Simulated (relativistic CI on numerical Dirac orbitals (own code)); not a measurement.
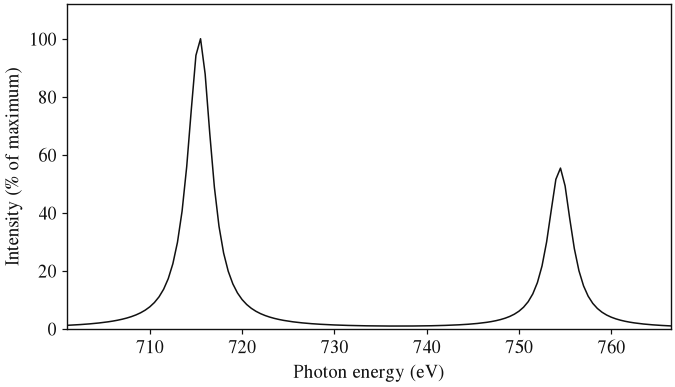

Computed core-level spectrum (absorption) of an ion of charge +5 in a field of D3h symmetry with B20 = 3,190, B40 = −500, B60 = 800, B66 = −1,260 cm⁻¹ (Wybourne parameters). Multiplet model: relativistic Dirac–Coulomb–Breit theory, one configuration a step, Slater integrals scaled by 1, 300 K, Voigt broadening (Lorentzian 3 eV, Gaussian 0.5 eV full widths), computed with a radial Dirac CI code.

Question: Identify the element and the shell or line.

Answer: N₄,₅ X-ray absorption of Pa⁵⁺ (protactinium, Z = 91), initial configuration [Rn]. The main maxima lie at 715.4 eV (100) and 754.4 eV (55), heights in % of the largest; the centroid is at 729.2 eV. The lower edge holds 0.65 of the intensity (branching ratio, edges parted at 735 eV), and the core spin-orbit splitting of the orbitals is 40.3 eV. The ground state has S = 0.00.

Known limits: free-ion energies, so absolute edge positions are off by a few eV from solids.
